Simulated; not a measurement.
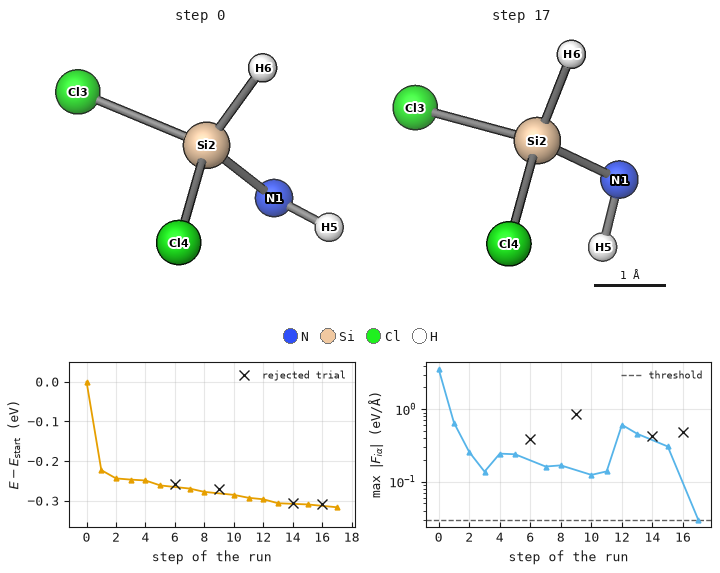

First and last geometry of a relaxation of SiNH2Cl2 (multiplicity 2) (coarse preliminary run), with the history of the run. A ball-and-stick model, seen from a free direction.

The start comes from a force field.

These are results of UKS PBE-D4/def2-SVP, not measurements.

Input file:
```yaml
crystal:
  periodic: [false, false, false]
  atoms:
    - {symbol: N, position_ang: [1.341700, 0.060800, -0.641800]}
    - {symbol: Si, position_ang: [-0.254400, 0.145100, 0.164000]}
    - {symbol: Cl, position_ang: [-1.292500, 1.886500, -0.216700]}
    - {symbol: Cl, position_ang: [-1.395500, -1.347600, -0.488100]}
    - {symbol: H, position_ang: [1.703000, -0.824000, -0.490700]}
    - {symbol: H, position_ang: [-0.060100, 0.015300, 1.627000]}
basis:
  gaussian: {orbitals: def2-SVP}
magnetization: {spin_polarized: true, initial_magnetization: 1}
hamiltonian: {xc: pbe, dispersion: d4}
relax: {f_tol: 0.03, max_steps: 200}
```

### Read the history and describe the run.

It converged. Over 13 accepted moves (17 points after the start) the energy falls by 0.316 eV. Largest force component: 3.6 eV/Å at the start, 0.03 eV/Å at the end. The line search rejected the trial steps at points 6, 9, 14, 16 of the run, counted from 0. The atom that moves furthest after the best rigid fit is H5 (0.87 Å). Largest moves by element: H 0.87 Å, N 0.50 Å, Cl 0.45 Å, Si 0.20 Å. Some distances before and after: Si2–Cl4 1.989 → 2.078 Å, N1–H5 0.968 → 1.039 Å, N1–Si2 1.790 → 1.755 Å, Si2–Cl3 2.063 → 2.078 Å. Among the angles between lasting bonds that change: N1–Si2–Cl3 113.9° → 105.9°, Cl3–Si2–Cl4 106.5° → 110.2°, Si2–N1–H5 107.8° → 110.9°. Among other motions, groups turn about N1–Si2 by about 100°. The run took of the order of 2 core-minutes on a shared host.

| step | E − E(0), eV | largest force component, eV/Å | note |
| --- | --- | --- | --- |
| 0 | 0.0000 | 3.5580 |  |
| 1 | -0.2226 | 0.6488 |  |
| 2 | -0.2434 | 0.2563 |  |
| 3 | -0.2465 | 0.1376 |  |
| 4 | -0.2486 | 0.2439 |  |
| 5 | -0.2611 | 0.2390 |  |
| 6 | -0.2570 | 0.3893 | rejected |
| 7 | -0.2690 | 0.1619 |  |
| 8 | -0.2774 | 0.1679 |  |
| 9 | -0.2698 | 0.8706 | rejected |
| 10 | -0.2849 | 0.1241 |  |
| 11 | -0.2923 | 0.1387 |  |
| 12 | -0.2960 | 0.6095 |  |
| 13 | -0.3060 | 0.4581 |  |
| 14 | -0.3055 | 0.4281 | rejected |
| 15 | -0.3090 | 0.3060 |  |
| 16 | -0.3088 | 0.4872 | rejected |
| 17 | -0.3161 | 0.0298 |  |
